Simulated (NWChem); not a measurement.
**Single-point calculation, with input and output: H$_{2}$ (part 1 of 2)**

The run: single-point calculation of H$_{2}$. Method and program: wB97X-D3/jun-cc-pV(D+d)Z, RKS, dispersion own D3(0) (NWChem 7.3.0).

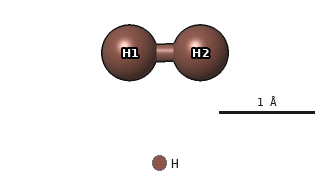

The input geometry (ball-and-stick view, seen at an oblique angle; atoms are numbered from 1 in the order of the input). Bond lengths as drawn: H–H 0.75 Å.

Input file
```
start mol
memory stack 880 mb heap 220 mb global 1100 mb

geometry noautosym nocenter noautoz
  H      4.230040     0.296700    -0.800840
  H      3.879910     0.443730    -0.158550
  bqC     -0.536400     0.571600    -0.468390
  bqC      0.307400    -0.600000    -0.015290
  bqO      1.205500    -0.261400     1.021610
  bqH     -1.182000     0.285400    -1.302890
  bqH      0.097600     1.400900    -0.788990
  bqH     -1.181600     0.928100     0.340810
  bqH      0.932300    -0.956600    -0.837490
  bqH     -0.337800    -1.437600     0.285610
  bqH      0.695000     0.069600     1.765010
end

basis spherical bse
  H library "jun-cc-pV(D+d)Z"
  bqC library C "jun-cc-pV(D+d)Z"
  bqO library O "jun-cc-pV(D+d)Z"
  bqH library H "jun-cc-pV(D+d)Z"
end

dft
  xc wb97x-d3
  grid fine
  convergence energy 1e-08
  maxiter 100
  mulliken
  print low
end

task dft energy
```

Run as:
```bash
nwchem mol.nw > mol.out
```

Output
```
Northwest Computational Chemistry Package (NWChem) 7.3.0
             --------------------------------------------------------

           Job information
           ---------------

    nwchem branch   = 7.3.0
    use scalapack   = T
    input           = mol.nw
    prefix          = mol.
    data base       = ./mol.db
    status          = startup
    nproc           =        1

           Memory information
           ------------------

    heap     =     28835840 doubles =      220.0 Mbytes
    stack    =    115343357 doubles =      880.0 Mbytes
    global   =    144179200 doubles =     1100.0 Mbytes (distinct from heap & stack)
    total    =    288358397 doubles =     2200.0 Mbytes
    verify   = yes
    hardfail = no

           Directory information
           ---------------------

  0 permanent = .
  0 scratch   = .

                                NWChem Input Module
                                -------------------

 Scaling coordinates for geometry "geometry" by  1.889725989
 (inverse scale =  0.529177249)

                             Geometry "geometry" -> ""
                             -------------------------

 Output coordinates in angstroms (scale by  1.889725989 to convert to a.u.)

  No.       Tag          Charge          X              Y              Z
 ---- ---------------- ---------- -------------- -------------- --------------
    1 H                    1.0000     4.23004000     0.29670000    -0.80084000
    2 H                    1.0000     3.87991000     0.44373000    -0.15855000
    3 bqC                  0.0000    -0.53640000     0.57160000    -0.46839000
    4 bqC                  0.0000     0.30740000    -0.60000000    -0.01529000
    5 bqO                  0.0000     1.20550000    -0.26140000     1.02161000
    6 bqH                  0.0000    -1.18200000     0.28540000    -1.30289000
    7 bqH                  0.0000     0.09760000     1.40090000    -0.78899000
    8 bqH                  0.0000    -1.18160000     0.92810000     0.34081000
    9 bqH                  0.0000     0.93230000    -0.95660000    -0.83749000
   10 bqH                  0.0000    -0.33780000    -1.43760000     0.28561000
   11 bqH                  0.0000     0.69500000     0.06960000     1.76501000

      Atomic Mass
      -----------

      H                  1.007825

 Effective nuclear repulsion energy (a.u.)       0.7092068009

            Nuclear Dipole moment (a.u.)
            ----------------------------
        X                 Y               Z
 ---------------- ---------------- ----------------
    15.3255832811     1.3992098137    -1.8129842162

            XYZ format geometry
            -------------------
    11
 geometry
 H                     4.23004000     0.29670000    -0.80084000
 H                     3.87991000     0.44373000    -0.15855000
 bqC                  -0.53640000     0.57160000    -0.46839000
 bqC                   0.30740000    -0.60000000    -0.01529000
 bqO                   1.20550000    -0.26140000     1.02161000
 bqH                  -1.18200000     0.28540000    -1.30289000
 bqH                   0.09760000     1.40090000    -0.78899000
 bqH                  -1.18160000     0.92810000     0.34081000
 bqH                   0.93230000    -0.95660000    -0.83749000
 bqH                  -0.33780000    -1.43760000     0.28561000
 bqH                   0.69500000     0.06960000     1.76501000

 ==============================================================================
                                internuclear distances
 ------------------------------------------------------------------------------
       center one      |      center two      | atomic units |  angstroms
 ------------------------------------------------------------------------------
    4 bqC              |   3 bqC              |     2.85964  |     1.51326
    5 bqO              |   3 bqC              |     4.60884  |     2.43889
    5 bqO              |   4 bqC              |     2.67007  |     1.41294
    6 bqH              |   3 bqC              |     2.06586  |     1.09321
    6 bqH              |   4 bqC              |     4.07943  |     2.15874
    6 bqH              |   5 bqO              |     6.38113  |     3.37675
    7 bqH              |   3 bqC              |     2.06359  |     1.09201
    7 bqH              |   4 bqC              |     4.07333  |     2.15551
    7 bqH              |   5 bqO              |     5.09489  |     2.69610
    7 bqH              |   6 bqH              |     3.35170  |     1.77364
    8 bqH              |   3 bqC              |     2.06852  |     1.09461
    8 bqH              |   4 bqC              |     4.08767  |     2.16310
    8 bqH              |   5 bqO              |     5.20160  |     2.75257
    8 bqH              |   6 bqH              |     3.33515  |     1.76488
    8 bqH              |   7 bqH              |     3.34665  |     1.77097
    9 bqH              |   3 bqC              |     4.06564  |     2.15144
    9 bqH              |   4 bqC              |     2.06463  |     1.09255
    9 bqH              |   5 bqO              |     3.78615  |     2.00355
    9 bqH              |   6 bqH              |     4.71653  |     2.49588
    9 bqH              |   7 bqH              |     4.72692  |     2.50138
    9 bqH              |   8 bqH              |     5.79658  |     3.06742
   10 bqH              |   3 bqC              |     4.07272  |     2.15519
   10 bqH              |   4 bqC              |     2.07732  |     1.09927
   10 bqH              |   5 bqO              |     3.92177  |     2.07531
   10 bqH              |   6 bqH              |     4.70718  |     2.49093
   10 bqH              |   7 bqH              |     5.79423  |     3.06617
   10 bqH              |   8 bqH              |     4.74753  |     2.51229
   10 bqH              |   9 bqH              |     3.33035  |     1.76235
   11 bqH              |   3 bqC              |     4.91199  |     2.59931
   11 bqH              |   4 bqC              |     3.66824  |     1.94115
   11 bqH              |   5 bqO              |     1.81533  |     0.96063
   11 bqH              |   6 bqH              |     6.80871  |     3.60301
   11 bqH              |   7 bqH              |     5.55855  |     2.94146
   11 bqH              |   8 bqH              |     4.73828  |     2.50739
   11 bqH              |   9 bqH              |     5.30552  |     2.80756
   11 bqH              |  10 bqH              |     4.44265  |     2.35095
 ------------------------------------------------------------------------------
                         number of included internuclear distances:         36
 ==============================================================================

 ==============================================================================
                                 internuclear angles
 ------------------------------------------------------------------------------
        center 1       |       center 2       |       center 3       |  degrees
 ------------------------------------------------------------------------------
    3 bqC              |   4 bqC              |   5 bqO              |   112.87
    4 bqC              |   3 bqC              |   6 bqH              |   110.80
    4 bqC              |   3 bqC              |   7 bqH              |   110.62
    4 bqC              |   3 bqC              |   8 bqH              |   111.07
    3 bqC              |   4 bqC              |   9 bqH              |   110.26
    3 bqC              |   4 bqC              |  10 bqH              |   110.16
    3 bqC              |   4 bqC              |  11 bqH              |    96.83
    5 bqO              |   3 bqC              |   6 bqH              |   143.01
    5 bqO              |   3 bqC              |   7 bqH              |    91.38
    5 bqO              |   3 bqC              |   8 bqH              |    94.62
    3 bqC              |   9 bqH              |   5 bqO              |    71.79
    3 bqC              |  10 bqH              |   5 bqO              |    70.38
    3 bqC              |   5 bqO              |  11 bqH              |    88.60
    6 bqH              |   3 bqC              |   7 bqH              |   108.52
    6 bqH              |   3 bqC              |   8 bqH              |   107.55
    6 bqH              |   3 bqC              |   9 bqH              |    94.95
    6 bqH              |   3 bqC              |  10 bqH              |    94.44
    6 bqH              |   3 bqC              |  11 bqH              |   152.26
    7 bqH              |   3 bqC              |   8 bqH              |   108.17
    7 bqH              |   3 bqC              |   9 bqH              |    95.32
    7 bqH              |   3 bqC              |  10 bqH              |   139.22
    7 bqH              |   3 bqC              |  11 bqH              |    97.12
    8 bqH              |   3 bqC              |   9 bqH              |   139.51
    8 bqH              |   3 bqC              |  10 bqH              |    95.70
    3 bqC              |   8 bqH              |  11 bqH              |    82.37
    3 bqC              |   9 bqH              |  10 bqH              |    65.96
    9 bqH              |   3 bqC              |  11 bqH              |    71.75
    3 bqC              |  10 bqH              |  11 bqH              |    70.30
    3 bqC              |   4 bqC              |   5 bqO              |   112.87
    4 bqC              |   3 bqC              |   6 bqH              |   110.80
    4 bqC              |   3 bqC              |   7 bqH              |   110.62
    4 bqC              |   3 bqC              |   8 bqH              |   111.07
    3 bqC              |   4 bqC              |   9 bqH              |   110.26
    3 bqC              |   4 bqC              |  10 bqH              |   110.16
    3 bqC              |   4 bqC              |  11 bqH              |    96.83
    5 bqO              |   4 bqC              |   6 bqH              |   141.08
    5 bqO              |   4 bqC              |   7 bqH              |    95.90
    5 bqO              |   4 bqC              |   8 bqH              |    98.48
    5 bqO              |   4 bqC              |   9 bqH              |   105.48
    5 bqO              |   4 bqC              |  10 bqH              |   110.78
    4 bqC              |   5 bqO              |  11 bqH              |   108.22
    4 bqC              |   7 bqH              |   6 bqH              |    65.82
    4 bqC              |   6 bqH              |   8 bqH              |    66.03
    6 bqH              |   4 bqC              |   9 bqH              |    94.57
    6 bqH              |   4 bqC              |  10 bqH              |    94.06
    6 bqH              |   4 bqC              |  11 bqH              |   122.91
    4 bqC              |   7 bqH              |   8 bqH              |    66.01
    7 bqH              |   4 bqC              |   9 bqH              |    95.08
    7 bqH              |   4 bqC              |  10 bqH              |   138.45
    7 bqH              |   4 bqC              |  11 bqH              |    91.63
    8 bqH              |   4 bqC              |   9 bqH              |   138.43
    8 bqH              |   4 bqC              |  10 bqH              |    95.12
    8 bqH              |   4 bqC              |  11 bqH              |    75.09
    9 bqH              |   4 bqC              |  10 bqH              |   107.04
    9 bqH              |   4 bqC              |  11 bqH              |   133.52
   10 bqH              |   4 bqC              |  11 bqH              |    97.41
    5 bqO              |   4 bqC              |   3 bqC              |   112.87
    5 bqO              |   3 bqC              |   6 bqH              |   143.01
    5 bqO              |   3 bqC              |   7 bqH              |    91.38
    5 bqO              |   3 bqC              |   8 bqH              |    94.62
    5 bqO              |   9 bqH              |   3 bqC              |    71.79
    5 bqO              |  10 bqH              |   3 bqC              |    70.38
    3 bqC              |   5 bqO              |  11 bqH              |    88.60
    5 bqO              |   4 bqC              |   6 bqH              |   141.08
    5 bqO              |   4 bqC              |   7 bqH              |    95.90
    5 bqO              |   4 bqC              |   8 bqH              |    98.48
    5 bqO              |   4 bqC              |   9 bqH              |   105.48
    5 bqO              |   4 bqC              |  10 bqH              |   110.78
    4 bqC              |   5 bqO              |  11 bqH              |   108.22
    5 bqO              |   7 bqH              |   6 bqH              |    95.93
    5 bqO              |   8 bqH              |   6 bqH              |    94.20
    5 bqO              |   9 bqH              |   6 bqH              |    96.65
    5 bqO              |  10 bqH              |   6 bqH              |    94.94
    6 bqH              |   5 bqO              |  11 bqH              |    95.81
    5 bqO              |   7 bqH              |   8 bqH              |    72.77
    5 bqO              |   9 bqH              |   7 bqH              |    72.57
    7 bqH              |   5 bqO              |  10 bqH              |    78.80
    7 bqH              |   5 bqO              |  11 bqH              |    95.10
    8 bqH              |   5 bqO              |   9 bqH              |    78.59
    5 bqO              |  10 bqH              |   8 bqH              |    73.04
    5 bqO              |  11 bqH              |   8 bqH              |    94.37
    5 bqO              |   9 bqH              |  10 bqH              |    66.52
    9 bqH              |   5 bqO              |  11 bqH              |   139.92
   10 bqH              |   5 bqO              |  11 bqH              |    94.27
    6 bqH              |   3 bqC              |   4 bqC              |   110.80
    6 bqH              |   3 bqC              |   5 bqO              |   143.01
    6 bqH              |   3 bqC              |   7 bqH              |   108.52
    6 bqH              |   3 bqC              |   8 bqH              |   107.55
    6 bqH              |   3 bqC              |   9 bqH              |    94.95
    6 bqH              |   3 bqC              |  10 bqH              |    94.44
    6 bqH              |   3 bqC              |  11 bqH              |   152.26
    6 bqH              |   4 bqC              |   5 bqO              |   141.08
    6 bqH              |   7 bqH              |   4 bqC              |    65.82
    4 bqC              |   6 bqH              |   8 bqH              |    66.03
    6 bqH              |   4 bqC              |   9 bqH              |    94.57
    6 bqH              |   4 bqC              |  10 bqH              |    94.06
    6 bqH              |   4 bqC              |  11 bqH              |   122.91
    6 bqH              |   7 bqH              |   5 bqO              |    95.93
    6 bqH              |   8 bqH              |   5 bqO              |    94.20
    6 bqH              |   9 bqH              |   5 bqO              |    96.65
    6 bqH              |  10 bqH              |   5 bqO              |    94.94
    6 bqH              |   5 bqO              |  11 bqH              |    95.81
    6 bqH              |   8 bqH              |   7 bqH              |    60.21
    7 bqH              |   6 bqH              |   9 bqH              |    69.38
    7 bqH              |   6 bqH              |  10 bqH              |    90.33
    6 bqH              |   7 bqH              |  11 bqH              |    96.51
    8 bqH              |   6 bqH              |   9 bqH              |    90.42
    8 bqH              |   6 bqH              |  10 bqH              |    69.99
    6 bqH              |   8 bqH              |  11 bqH              |   113.86
    6 bqH              |  10 bqH              |   9 bqH              |    69.46
```

The NWChem run behind this (2 atoms in its input) needed 25 s of wall time on one thread of Intel Xeon Platinum 8375C (Ice Lake). The host was shared, so the time is rough.
